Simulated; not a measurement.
# Ga16P15N: levels at named points, part 2 of 4

The task, for Ga16P15N: read the levels at named points of the zone under several functionals.

DFT PBEsol, scalar-relativistic, plane waves, PAW. Steps at another level of theory say so in their titles or inputs.

## Step 4: Full relaxation

Contents of input.yaml:

```yaml
crystal:
  lattice:
    - [-5.3778774722, 5.3778774722, -5.3778774722]
    - [5.3778774722, 5.3778774722, 5.3778774722]
    - [5.3778774722, -5.3778774722, -5.3778774722]
  atoms:
    - { symbol: Ga, position: [0.25, 0.031879514, 0.75] }
    - { symbol: Ga, position: [0.031879514, 0.25, 0.75] }
    - { symbol: Ga, position: [0.5048399405, 0.0027936534, 0.5027936534] }
    - { symbol: Ga, position: [0.7520462871, 0.4972063466, 0.75] }
    - { symbol: Ga, position: [0.25, 0.25, 0.531879514] }
    - { symbol: Ga, position: [0.4972063466, 0.7520462871, 0.75] }
    - { symbol: Ga, position: [0.0027936534, 0.5048399405, 0.5027936534] }
    - { symbol: Ga, position: [0.7479537129, -0.0048399405, 0.2479537129] }
    - { symbol: Ga, position: [0.4972063466, 0.25, 0.2520462871] }
    - { symbol: Ga, position: [0.7479537129, 0.7479537129, 0.4951600595] }
    - { symbol: Ga, position: [0.0027936534, 0.0027936534, 0.0048399405] }
    - { symbol: Ga, position: [0.25, 0.4972063466, 0.2520462871] }
    - { symbol: Ga, position: [-0.0048399405, 0.7479537129, 0.2479537129] }
    - { symbol: Ga, position: [0.7520462871, 0.25, -0.0027936534] }
    - { symbol: Ga, position: [0.468120486, 0.468120486, -0.031879514] }
    - { symbol: Ga, position: [0.25, 0.7520462871, -0.0027936534] }
    - { symbol: "N", position: [0.25, 0.25, 0.75] }
    - { symbol: P, position: [0.0042913732, 0.4948357692, 0.75] }
    - { symbol: P, position: [0.4948357692, 0.25, 0.5042913732] }
    - { symbol: P, position: [0.75, 0.75, 0.75] }
    - { symbol: P, position: [0.25, 0.4948357692, 0.5042913732] }
    - { symbol: P, position: [0.4948357692, 0.0042913732, 0.75] }
    - { symbol: P, position: [0.0051642308, 0.759455604, 0.5051642308] }
    - { symbol: P, position: [0.75, 0.25, 0.25] }
    - { symbol: P, position: [0.4957086268, 0.4957086268, 0.240544396] }
    - { symbol: P, position: [0.759455604, 0.0051642308, 0.5051642308] }
    - { symbol: P, position: [0.0042913732, 0.25, -0.0051642308] }
    - { symbol: P, position: [0.25, 0.75, 0.25] }
    - { symbol: P, position: [0.0051642308, 0.0051642308, 0.259455604] }
    - { symbol: P, position: [0.740544396, 0.4957086268, -0.0042913732] }
    - { symbol: P, position: [0.4957086268, 0.740544396, -0.0042913732] }
    - { symbol: P, position: [0.25, 0.0042913732, -0.0051642308] }
basis:
  ecutwfc: 420
kpoints:
  mp_grid: { grid: [4, 4, 4] }
hamiltonian:
  xc: pbesol
scf:
  occupations: { method: gaussian, width: 0.02 }
output:
  forces: true
  stress: true
  eigenvalues: true
  write_density: true
  write_potential: true
  elf: true
  volumetric_format: npy
relax:
  adjacent_minimum: "off"
  f_tol: 0.005
  max_steps: 80
  cell: { stress_tol: 0.05 }
```

Started as:

```sh
$ dft run input.yaml --threads 8 --pin off --max-ram 22528MiB --backend cpu --events-out ev --progress --plain --runs-dir out
```

Standard output:

```text
Warning: RAYON_NUM_THREADS=8 ignored (pool sized by the plan → 8); use --threads N
Engine: dft, aarch64-unknown-linux-gnu
Pseudopotentials: kind: paw
Pseudopotential: Ga, paw, valence charge 13, recommended cutoff 420 eV (normal), Ga.paw
Pseudopotential: N, paw, valence charge 5, recommended cutoff 420 eV (normal), N.paw
Pseudopotential: P, paw, valence charge 5, recommended cutoff 420 eV (normal), P.paw
Functional definition: PBEsol
  exchange = pbesol_x
  correlation = pbesol_c
Crystal: 32 atoms, lattice volume = 622.147 Å³
Basis set: ecut = 420 eV, 12113 PW (Γ), exchange–correlation on 128×128×128 points (8 copies of the dense FFT grid, shifted against one another)
Bands: 176, of which v1, the nominal top of the filled ones, is band 144 counted from 1 (143 counted from 0)
Symmetry: 24 space group operations
Space group: I-43m (ITA 217), of the structure as read, at distance tolerance 8.5e-5 Å
k-points: 8 of 64 (time reversal used)
Non-local potential: Ga, projectors of the file, l = 0: 2, l = 1: 2, l = 2: 3, l = 3: 1
Non-local potential: N, projectors of the file, l = 0: 2, l = 1: 2, l = 2: 1
Non-local potential: P, projectors of the file, l = 0: 2, l = 1: 2, l = 2: 2
PAW form: soft (Blöchl's): semilocal exchange-correlation on the pseudo side does not see the compensation charge
PAW frozen core: Ga, regenerated for the run's functional, and the local potential with it (the file was generated under x = pbe(κ = 0.804, μ = 0.2195149727645171), c = pbe(β = 0.06672455060314922))
PAW frozen core: N, regenerated for the run's functional, and the local potential with it (the file was generated under x = pbe(κ = 0.804, μ = 0.2195149727645171), c = pbe(β = 0.06672455060314922))
PAW frozen core: P, regenerated for the run's functional, and the local potential with it (the file was generated under x = pbe(κ = 0.804, μ = 0.2195149727645171), c = pbe(β = 0.06672455060314922))
PAW one-centre angular grid: Ga, 590 points (default); XC on 64 Gauss nodes
PAW one-centre angular grid: N, 110 points (default); XC on 64 Gauss nodes
PAW one-centre angular grid: P, 110 points (default); XC on 64 Gauss nodes
Initial density: superposition of atomic densities (neutral atoms: chi_scale 0, normalization atom), corrected by the library's trained network
Initial wavefunctions: pseudopotential atomic-orbital guess
Functional: x = pbesol(κ = 0.804, μ = 0.12345679012345678), c = pbesol(β = 0.046)
SCF iter   1: F=—  HF=-71382.710129 eV  |F-HF|=—  |Δ(HF+E_count)|=         —  Δρ=5.59e-3  dr2=2.49e-1  ethr=1.77e-3  ⟨swp⟩=7.4  Hψ=5686  notcnv=0  defer=39
preconditioner: auto → Resta (q_TF=auto, 2.400 Å⁻¹)  ε∞=4.3  [insulator: Δε(μ)=0.902 eV  Ē_g=13.928 eV  σ=0.020 eV  W_gap=1.00  n_scr=140 (ndim 8)  ℏωp=25.3 eV  f_vac=0.008  D(μ)=0.00/eV (n_scr^D=0)  ε∞_Penn≈4.3]
SCF iter   2: F=—  HF=-71382.650680 eV  |F-HF|=—  |Δ(HF+E_count)|=   5.94e-2  Δρ=2.54e-3  dr2=6.28e-2  ethr=8.66e-5  ⟨swp⟩=2.1  Hψ=2411  notcnv=0  defer=213
SCF iter   3: F=—  HF=-71382.637014 eV  |F-HF|=—  |Δ(HF+E_count)|=   1.37e-2  Δρ=7.61e-4  dr2=3.52e-3  ethr=2.18e-5  ⟨swp⟩=2.8  Hψ=1838  notcnv=0  defer=213
SCF iter   4: F=—  HF=-71382.635494 eV  |F-HF|=—  |Δ(HF+E_count)|=   1.52e-3  Δρ=3.16e-4  dr2=7.26e-4  ethr=1.22e-6  ⟨swp⟩=2.0  Hψ=2383  notcnv=0  defer=213
SCF iter   5: F=—  HF=-71382.635718 eV  |F-HF|=—  |Δ(HF+E_count)|=   2.24e-4  Δρ=1.02e-4  dr2=8.83e-5  ethr=2.52e-7  ⟨swp⟩=2.0  Hψ=2280  notcnv=0  defer=213
SCF iter   6: F=—  HF=-71382.636001 eV  |F-HF|=—  |Δ(HF+E_count)|=   2.83e-4  Δρ=1.83e-5  dr2=1.72e-6  ethr=3.07e-8  ⟨swp⟩=2.0  Hψ=1699  notcnv=0  defer=213
SCF iter   7: F=—  HF=-71382.636003 eV  |F-HF|=—  |Δ(HF+E_count)|=   2.43e-6  Δρ=8.50e-6  dr2=2.84e-7  ethr=5.96e-10  ⟨swp⟩=2.2  Hψ=2362  notcnv=0  defer=213
SCF iter   8: F=-71382.636003 eV  HF=-71382.636003 eV  |F-HF|=2.10e-8  |Δ(HF+E_count)|=   3.49e-7  Δρ=1.91e-6  dr2=1.64e-8  ethr=3.47e-11  ⟨swp⟩=18.6  Hψ=13660  notcnv=0
SCF 1 converged in 8 iterations: F = -71382.636003 eV  dr2 = 1.64e-8
relax step   1: F+E_penalty+E_count = -71382.63600301 eV  Δ(F+E_penalty+E_count) = +0.000e0 eV  max|allowed force component| = 3.372e-2 eV/Å  Δτ_max = 0.0000 Å  P = -0.024 GPa  Ω = 622.147 Å³  (8 SCF iters, dr2 threshold 1.00e-7 eV, accepted)
[... 13 lines left out ...]
relax step   2: F+E_penalty+E_count = -71382.63701025 eV  Δ(F+E_penalty+E_count) = -1.007e-3 eV  max|allowed force component| = 3.429e-3 eV/Å  Δτ_max = 0.0053 Å  P = -0.007 GPa  Ω = 622.068 Å³  energy of the carried Pulay correction = +2.836e-5 eV  (6 SCF iters, dr2 threshold 7.11e-8 eV, accepted)
[... 17 lines left out ...]
relax step   3: F+E_penalty+E_count = -71382.63701026 eV  Δ(F+E_penalty+E_count) = -3.783e-9 eV  max|allowed force component| = 3.429e-3 eV/Å  Δτ_max = 0.0000 Å  P = -0.007 GPa  Ω = 622.068 Å³  stress off target by 6.62e-3 GPa  SCF on the basis re-selected at this cell (its energy is not comparable with the rows above)  (8 SCF iters)
basis re-selected at this cell: Δ(F+E_penalty+E_count) = -3.783e-9 eV, ΔP = -0.000 GPa vs the last step (what re-selecting the basis moved, of the pressure what is left beyond the Pulay correction that the steps carried, after the strain that the cell walked since its last selection, with what the two solves' SCF thresholds leave and, on support functions, any second-order correction that the steps lacked; it is no measure of the basis error at this ecutwfc). This SCF's stress stands 6.62e-3 GPa from its target on what of the cell is left free (relax.cell.stress_tol is 5.00e-2 GPa) and its largest allowed force component is 3.43e-3 eV/Å (relax.f_tol is 5.00e-3 eV/Å): within both
SCF converged after 8 iterations
Free energy (F): -71382.637010 eV
Harris-Foulkes:  -71382.637010 eV  (|F-HF|=5.82e-11)
Internal energy: -71382.637010 eV  (E = F + TS)
E sigma→0 (E₀):  -71382.637010 eV
Fermi energy:    7.758624 eV
--- Per-component energies (eV) ---
  E_band       = -900.038153
  E_kinetic    = 3039.343829
  E_local      = -35210.234886  (includes V_loc(G=0)·N_el)
  E_nonlocal   = 7376.905020
  E_hartree    = 16266.549524
  E_xc         = -2073.908323
  E_vxc        = -1920.445010  (∫ρ·V_xc dr)
  E_paw        = -39629.720073  (= ΣΔE_a)
  E_vpaw       = -6718.704577  (= ΣTr[D̂ρ^β])
  E_aug_tail   = -0.001679  (compensation charges beyond the density's cutoff)
  E_ewald      = -21166.097607
  E_core_change = 14.527185  (= ΣΔE_core)
  E_smearing   = -0.000000  (= −TS)
  E_closure    = 0.000000  (closes the sum)
  Σ components = -71382.637010   (vs F -71382.637010, Δ=0.00e0)
--- Forces (eV/Å), atoms counted from 1 ---
  atom   1  Ga    -0.00204517    -0.00204517    -0.00204517
  atom   2  Ga     0.00204517    -0.00204517     0.00204517
  atom   3  Ga     0.00342879    -0.00123975     0.00123975
  atom   4  Ga     0.00123975    -0.00342879     0.00123975
  atom   5  Ga    -0.00204517     0.00204517     0.00204517
  atom   6  Ga    -0.00123975    -0.00342879    -0.00123975
  atom   7  Ga    -0.00123975    -0.00123975    -0.00342879
  atom   8  Ga     0.00123975     0.00123975    -0.00342879
  atom   9  Ga    -0.00123975     0.00123975     0.00342879
  atom  10  Ga     0.00123975     0.00342879    -0.00123975
  atom  11  Ga    -0.00123975     0.00342879     0.00123975
  atom  12  Ga    -0.00342879     0.00123975     0.00123975
  atom  13  Ga     0.00342879     0.00123975    -0.00123975
  atom  14  Ga     0.00123975    -0.00123975     0.00342879
  atom  15  Ga     0.00204517     0.00204517    -0.00204517
  atom  16  Ga    -0.00342879    -0.00123975    -0.00123975
  atom  17  N     -0.00000000     0.00000000    -0.00000000
  atom  18  P      0.00071407    -0.00271452     0.00071407
  atom  19  P     -0.00071407     0.00071407     0.00271452
  atom  20  P     -0.00000000     0.00000000    -0.00000000
  atom  21  P     -0.00271452     0.00071407     0.00071407
  atom  22  P     -0.00071407    -0.00271452    -0.00071407
  atom  23  P     -0.00071407    -0.00071407    -0.00271452
  atom  24  P     -0.00000000     0.00000000    -0.00000000
  atom  25  P      0.00071407     0.00271452    -0.00071407
  atom  26  P      0.00271452    -0.00071407     0.00071407
  atom  27  P      0.00071407    -0.00071407     0.00271452
  atom  28  P     -0.00000000     0.00000000     0.00000000
  atom  29  P     -0.00071407     0.00271452     0.00071407
  atom  30  P      0.00271452     0.00071407    -0.00071407
  atom  31  P      0.00071407     0.00071407    -0.00271452
  atom  32  P     -0.00271452    -0.00071407    -0.00071407
  max |Σ_I F_I| component: 6.98e-17 eV/Å
--- Stress (GPa, compression-positive) ---
       -0.006618      -0.000000       0.000000
       -0.000000      -0.006618       0.000000
       -0.000000       0.000000      -0.006618
  P = ⅓ Tr σ = -0.0066 GPa (-0.066 kbar)
--- Band table (eV; the first three rows and the last of 8) ---
  k-point 0: bands = ["-8.5777", "-7.4770", "-7.4770", "-7.4676", "-7.4676", "-7.4676", "-7.4378", "-7.4378", "-7.4378", "-7.3959", "-7.3959", "-7.3959", "-7.3517", "-7.3467", "-7.3467", "-7.3467", "-7.3260", "-7.3260", "-7.3149", "-7.3149", "-7.3149", "-7.3109", "-7.3109", "-7.3082", "-7.3082", "-7.3082", "-7.3079", "-7.3079", "-7.2755", "-7.2755", "-7.2755", "-7.2678", "-7.2678", "-7.2678", "-7.2288", "-7.2288", "-7.2288", "-7.2167", "-7.2122", "-7.2122", "-7.2122", "-7.2093", "-7.2070", "-7.2070", "-7.2070", "-7.2062", "-7.2062", "-7.2062", "-7.2053", "-7.2053", "-7.1832", "-7.1832", "-7.1832", "-7.1806", "-7.1806", "-7.1806", "-7.1684", "-7.1684", "-7.1684", "-7.1424", "-7.1424", "-7.1408", "-7.1408", "-7.1408", "-7.1406", "-7.1385", "-7.1385", "-7.1385", "-7.1374", "-7.1374", "-7.1374", "-7.1355", "-7.1355", "-7.1351", "-7.1351", "-7.1351", "-7.1350", "-7.1172", "-7.1172", "-7.1172", "-6.2942", "-5.1050", "-3.4918", "-3.4918", "-3.4918", "-3.3589", "-3.3589", "-3.3589", "-3.3426", "-3.3426", "-3.3324", "-3.3324", "-3.3324", "-2.4533", "-2.2275", "-2.2275", "0.4179", "0.4179", "0.4179", "1.2048", "1.6184", "1.6184", "1.6184", "1.8489", "1.8489", "1.8654", "1.8654", "1.8654", "1.9221", "1.9221", "1.9221", "3.4286", "3.4286", "3.4286", "3.7543", "3.8204", "3.8204", "3.8204", "3.8311", "3.8311", "3.8311", "3.9212", "3.9212", "4.4178", "4.4178", "4.4178", "4.5684", "4.5684", "4.5684", "5.6446", "5.6446", "5.6446", "6.0605", "6.0605", "6.1490", "6.1490", "6.1490", "6.1997", "6.2491", "6.2491", "6.2491", "7.2811", "7.2811", "7.2811", "8.2357", "8.7251", "8.7251", "9.0709", "9.0709", "9.0709", "9.1812", "10.0861", "10.4067", "10.4067", "10.4067", "10.4810", "10.4810", "10.6046", "10.6046", "10.6046", "10.6060", "10.6060", "10.6060", "11.2924", "11.2924", "11.2924", "11.9228", "11.9228", "11.9228", "12.7478", "12.8978", "12.8978", "12.8978", "13.1076", "13.1076", "13.1474"]
[... 3 lines left out ...]
--- Relaxed structure (2 steps of the walk, 2 accepted, 1 SCFs on fresh bases) ---
  F+E_penalty+E_count = -71382.63701026 eV   max|allowed force component| = 3.429e-3 eV/Å   (the final SCF, on the basis selected at the relaxed cell)
  cell:  # Å, volume = 622.0684 Å³
    - [-5.377652259506172, 5.377652259506172, -5.377652259506172]
    - [5.377652259506172, 5.377652259506172, 5.377652259506172]
    - [5.377652259506172, -5.377652259506172, -5.377652259506172]
  atoms:
    - { symbol: Ga, position: [0.25, 0.03183281962170287, 0.75] }
    - { symbol: Ga, position: [0.03183281962170287, 0.25, 0.75] }
    - { symbol: Ga, position: [0.5051302365594809, 0.002704992353479672, 0.5027049923534797] }
    - { symbol: Ga, position: [0.7524252442060011, 0.49729500764652035, 0.75] }
    - { symbol: Ga, position: [0.24999999999999994, 0.24999999999999994, 0.5318328196217028] }
    - { symbol: Ga, position: [0.49729500764652035, 0.7524252442060011, 0.75] }
    - { symbol: Ga, position: [0.002704992353479672, 0.5051302365594809, 0.5027049923534797] }
    - { symbol: Ga, position: [0.7475747557939987, -0.005130236559480972, 0.24757475579399868] }
    - { symbol: Ga, position: [0.49729500764652035, 0.25, 0.2524252442060012] }
    - { symbol: Ga, position: [0.7475747557939987, 0.7475747557939987, 0.4948697634405191] }
    - { symbol: Ga, position: [0.002704992353479639, 0.002704992353479639, 0.00513023655948088] }
    - { symbol: Ga, position: [0.25, 0.49729500764652035, 0.2524252442060012] }
    - { symbol: Ga, position: [-0.005130236559480972, 0.7475747557939987, 0.24757475579399868] }
    - { symbol: Ga, position: [0.7524252442060011, 0.2499999999999999, -0.002704992353479707] }
    - { symbol: Ga, position: [0.4681671803782971, 0.4681671803782971, -0.03183281962170292] }
    - { symbol: Ga, position: [0.2499999999999999, 0.7524252442060011, -0.002704992353479707] }
    - { symbol: N, position: [0.25, 0.25, 0.7500000000000001] }
    - { symbol: P, position: [0.004892536004885789, 0.495076871850502, 0.75] }
    - { symbol: P, position: [0.49507687185050203, 0.25, 0.5048925360048857] }
    - { symbol: P, position: [0.7500000000000001, 0.7500000000000001, 0.7500000000000001] }
    - { symbol: P, position: [0.25, 0.49507687185050203, 0.5048925360048857] }
    - { symbol: P, position: [0.495076871850502, 0.004892536004885789, 0.75] }
    - { symbol: P, position: [0.0049231281494978435, 0.7598156641543837, 0.5049231281494979] }
    - { symbol: P, position: [0.7500000000000001, 0.25, 0.25] }
    - { symbol: P, position: [0.49510746399511424, 0.49510746399511424, 0.24018433584561627] }
    - { symbol: P, position: [0.7598156641543837, 0.0049231281494978435, 0.5049231281494979] }
    - { symbol: P, position: [0.004892536004885761, 0.24999999999999997, -0.004923128149497941] }
    - { symbol: P, position: [0.25, 0.7500000000000001, 0.25] }
    - { symbol: P, position: [0.004923128149497927, 0.004923128149497927, 0.2598156641543837] }
    - { symbol: P, position: [0.7401843358456162, 0.4951074639951142, -0.004892536004885775] }
    - { symbol: P, position: [0.4951074639951142, 0.7401843358456162, -0.004892536004885775] }
    - { symbol: P, position: [0.24999999999999997, 0.004892536004885761, -0.004923128149497941] }
```

Run time: 78 s. Hardware: 8 threads of Arm Neoverse V1, shared host; peak memory 3.4 GiB.

Relaxation path:

```
step  E - E(step 1) (eV/cell)  largest force component (eV/Å)  pressure (GPa)  volume (Å³)
   1                   0.0000                          0.0337           -0.02       622.15
   2                  -0.0010                          0.0034           -0.01       622.07
   3                  -0.0010                          0.0034           -0.01       622.07
```

Step 1 is the start. Step 3 repeats the geometry before it on a plane-wave basis chosen anew for that cell, so its energy need not be comparable with the rows above.

|  | before | after | change |
| --- | --- | --- | --- |
| a (Å) | 9.315 | 9.314 | 0.0 % |
| b (Å) | 9.315 | 9.314 | 0.0 % |
| c (Å) | 9.315 | 9.314 | 0.0 % |
| volume (Å³/atom) | 19.44 | 19.44 | 0.0 % |
| shortest distance (Å) | 2.032 | 2.032 | 0.0 % |
| space group (0.01 Å) | I-43m | I-43m | same |

The run keeps the 24 symmetry operations of the start, so it could not have lowered the symmetry.

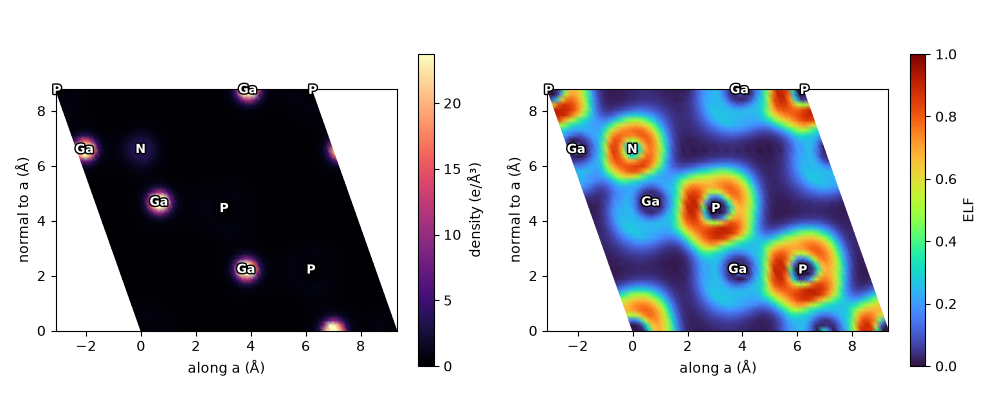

Density (left) and ELF (right) in a lattice plane of the grid's cell (edges 9.31 and 9.31 Å, at 0.250 of the third edge), which holds Ga and N and P. Only atoms in the plane are labelled; the density scale stops at 23.73 e/Å³. Both are smooth fields of the valence electrons: close to the nuclei they are not physical.

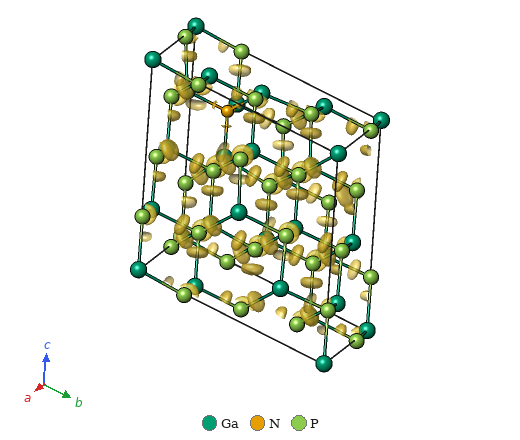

Surface of ELF = 0.85, drawn in one cell.

Maxima of ELF outside the ion cores: 0.92 in the shell around P, 0.7 Å from P; 0.92 on the P–Ga line, 1.0 Å from P; 0.86 on the N–Ga line, 0.7 Å from N.

## Step 5: Band edges over the whole zone

Contents of input.yaml:

```yaml
crystal:
  lattice:
    - [-5.3776522595, 5.3776522595, -5.3776522595]
    - [5.3776522595, 5.3776522595, 5.3776522595]
    - [5.3776522595, -5.3776522595, -5.3776522595]
  atoms:
    - { symbol: Ga, position: [0.25, 0.0318328196, 0.75] }
    - { symbol: Ga, position: [0.0318328196, 0.25, 0.75] }
    - { symbol: Ga, position: [0.5051302366, 0.0027049924, 0.5027049924] }
    - { symbol: Ga, position: [0.7524252442, 0.4972950076, 0.75] }
    - { symbol: Ga, position: [0.25, 0.25, 0.5318328196] }
    - { symbol: Ga, position: [0.4972950076, 0.7524252442, 0.75] }
    - { symbol: Ga, position: [0.0027049924, 0.5051302366, 0.5027049924] }
    - { symbol: Ga, position: [0.7475747558, -0.0051302366, 0.2475747558] }
    - { symbol: Ga, position: [0.4972950076, 0.25, 0.2524252442] }
    - { symbol: Ga, position: [0.7475747558, 0.7475747558, 0.4948697634] }
    - { symbol: Ga, position: [0.0027049924, 0.0027049924, 0.0051302366] }
    - { symbol: Ga, position: [0.25, 0.4972950076, 0.2524252442] }
    - { symbol: Ga, position: [-0.0051302366, 0.7475747558, 0.2475747558] }
    - { symbol: Ga, position: [0.7524252442, 0.25, -0.0027049924] }
    - { symbol: Ga, position: [0.4681671804, 0.4681671804, -0.0318328196] }
    - { symbol: Ga, position: [0.25, 0.7524252442, -0.0027049924] }
    - { symbol: "N", position: [0.25, 0.25, 0.75] }
    - { symbol: P, position: [0.004892536, 0.4950768719, 0.75] }
    - { symbol: P, position: [0.4950768719, 0.25, 0.504892536] }
    - { symbol: P, position: [0.75, 0.75, 0.75] }
    - { symbol: P, position: [0.25, 0.4950768719, 0.504892536] }
    - { symbol: P, position: [0.4950768719, 0.004892536, 0.75] }
    - { symbol: P, position: [0.0049231281, 0.7598156642, 0.5049231281] }
    - { symbol: P, position: [0.75, 0.25, 0.25] }
    - { symbol: P, position: [0.495107464, 0.495107464, 0.2401843358] }
    - { symbol: P, position: [0.7598156642, 0.0049231281, 0.5049231281] }
    - { symbol: P, position: [0.004892536, 0.25, -0.0049231281] }
    - { symbol: P, position: [0.25, 0.75, 0.25] }
    - { symbol: P, position: [0.0049231281, 0.0049231281, 0.2598156642] }
    - { symbol: P, position: [0.7401843358, 0.495107464, -0.004892536] }
    - { symbol: P, position: [0.495107464, 0.7401843358, -0.004892536] }
    - { symbol: P, position: [0.25, 0.004892536, -0.0049231281] }
basis:
  ecutwfc: 420
kpoints:
  mp_grid: { grid: [4, 4, 4] }
  band_path: { path: [VBM, CBM], npoints: 2 }
hamiltonian:
  xc: pbesol
scf:
  occupations: { method: gaussian, width: 0.02 }
output:
  forces: true
  stress: true
  eigenvalues: true
```

Started as:

```sh
$ dft run input.yaml --threads 8 --pin off --max-ram 22528MiB --backend cpu --events-out ev --progress --plain --runs-dir out
```

Standard output (excerpt; [...] marks lines left out):

```text
Warning: RAYON_NUM_THREADS=8 ignored (pool sized by the plan → 8); use --threads N
[...]
[... 5 set-up lines as earlier in the session ...]
[...]
Crystal: 32 atoms, lattice volume = 622.068 Å³
[...]
  atom   5  Ga    -0.00205207     0.00205207     0.00205207
  atom   6  Ga    -0.00123837    -0.00342437    -0.00123837
  atom   7  Ga    -0.00123837    -0.00123837    -0.00342437
  atom   8  Ga     0.00123837     0.00123837    -0.00342437
[...]
--- Stress (GPa, compression-positive) ---
       -0.006642      -0.000000      -0.000000
        0.000000      -0.006642       0.000000
        0.000000       0.000000      -0.006642
  P = ⅓ Tr σ = -0.0066 GPa (-0.066 kbar)
--- Band table (eV; the first three rows and the last of 8) ---
[...]
```

It took 2.8 min on 8 threads of Arm Neoverse V1, shared host; peak memory 5.3 GiB.

[end of part 2 of 4]
